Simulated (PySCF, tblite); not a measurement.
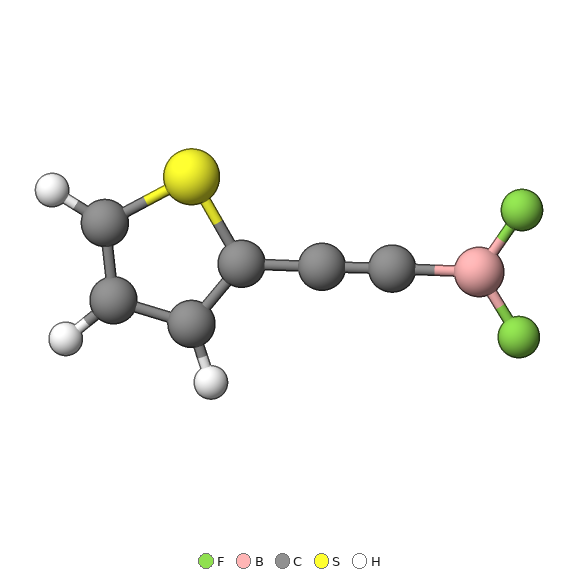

Every bond is drawn as one stick, whatever its order.

Computed geometry: GFN2-xTB optimisation. A GFN2-xTB frequency run at this geometry shows a minimum.

Question: What is the molecular formula?

Answer: C₆H₃BF₂S, 13 atoms: 6 carbon, 3 hydrogen, 1 boron, 2 fluorine and 1 sulfur.

Question: What is its SMILES?

Answer: FB(F)C#Cc1cccs1

Question: Describe its rings.

Answer: Independent rings (smallest set): 1 of 5 members, 1 of them aromatic.

The parts below concern this one geometry. Atoms keep their numbers from picture to picture.

### Electronic properties

A GFN2-xTB frequency run at this geometry shows a minimum. Level of theory: PBE0/pcSseg-1, gas phase (PySCF 2.14.0).

Question: Give the HOMO–LUMO gap at this level.

Answer: 4.96 eV.

Question: Estimate the dipole moment.

Answer: 4.31 D.

Question: Give the HOMO energy (Kohn–Sham orbital) at this level.

Answer: −7.17 eV.

### NMR shielding

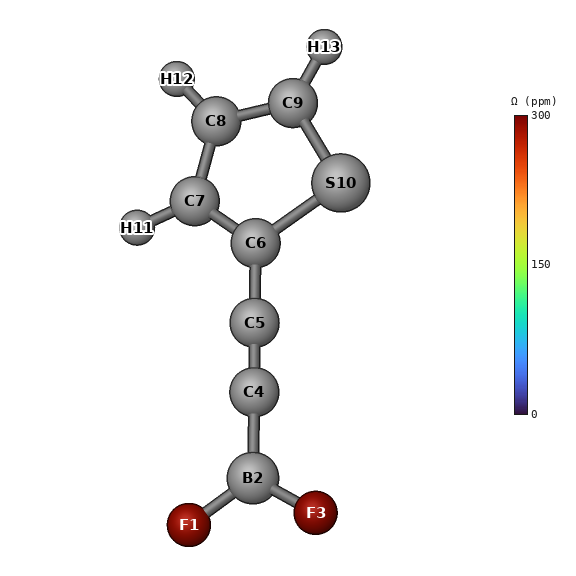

The F atoms are coloured by the span of their shielding tensor. A GFN2-xTB frequency run at this geometry shows a minimum. Properties computed with GIAO PBE0/pcSseg-1 NMR shielding, non-relativistic, gas phase (PySCF 2.14.0). Principal shieldings σ11 ≤ σ22 ≤ σ33, span Ω = σ33 − σ11, skew κ = 3(σiso − σ22)/Ω.

Give the shielding tensors of the F atoms.

```
atom   σ11    σ22    σ33   σiso      Ω      κ
  F1  78.4  296.6  367.4  247.5  289.0  −0.51
  F3  77.0  295.1  368.2  246.8  291.2  −0.50
```

Shieldings and span in ppm.

### Bond orders

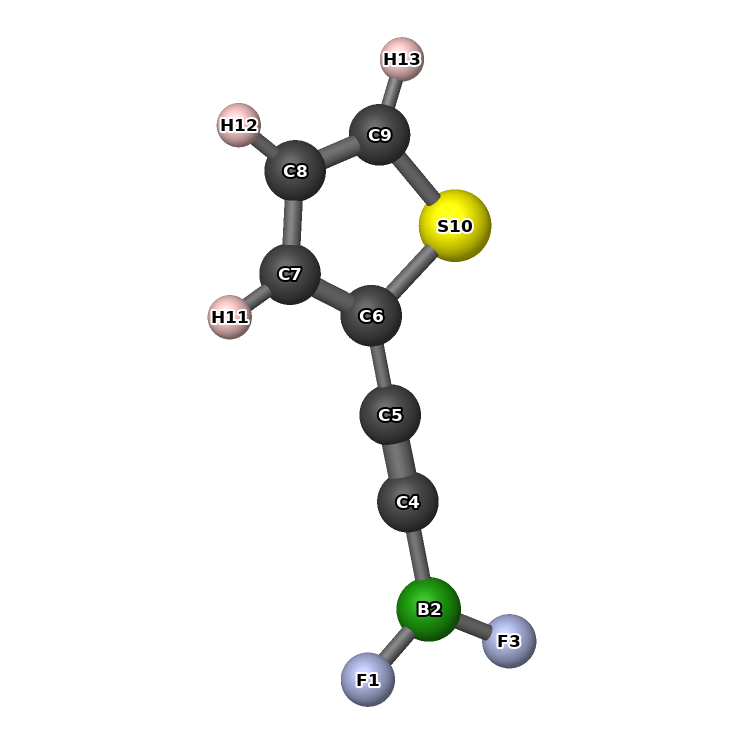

The thickness of each stick grows with its Mayer bond order. A GFN2-xTB frequency run at this geometry shows a minimum. Computed with PBE0/pcSseg-1 (PySCF 2.14.0).

List the Mayer bond orders of F1–B2, B2–F3, B2–C4, C4–C5, C5–C6, C6–C7, C6–S10, C7–C8, C7–H11, C8–C9, C8–H12, C9–S10, C9–H13.

```tsv
bond	Mayer order	length (Å)
F1–B2	1.13	1.321
B2–F3	1.13	1.320
B2–C4	1.07	1.504
C4–C5	2.23	1.214
C5–C6	0.93	1.390
C6–C7	1.51	1.374
C6–S10	1.18	1.743
C7–C8	1.31	1.404
C7–H11	0.99	1.075
C8–C9	1.54	1.362
C8–H12	0.97	1.075
C9–S10	1.19	1.713
C9–H13	0.96	1.072
```

The geometry is semi-empirical. Around B such bond lengths and angles can be off by a tenth of an ångström or more and by several degrees, and values that hang on the shape move with them.

Wall time with 13 atoms in the input: PBE0/pcSseg-1 NMR shielding in PySCF, 30 s, on one thread of Intel Xeon 6975P-C. The hosts were shared with other jobs.
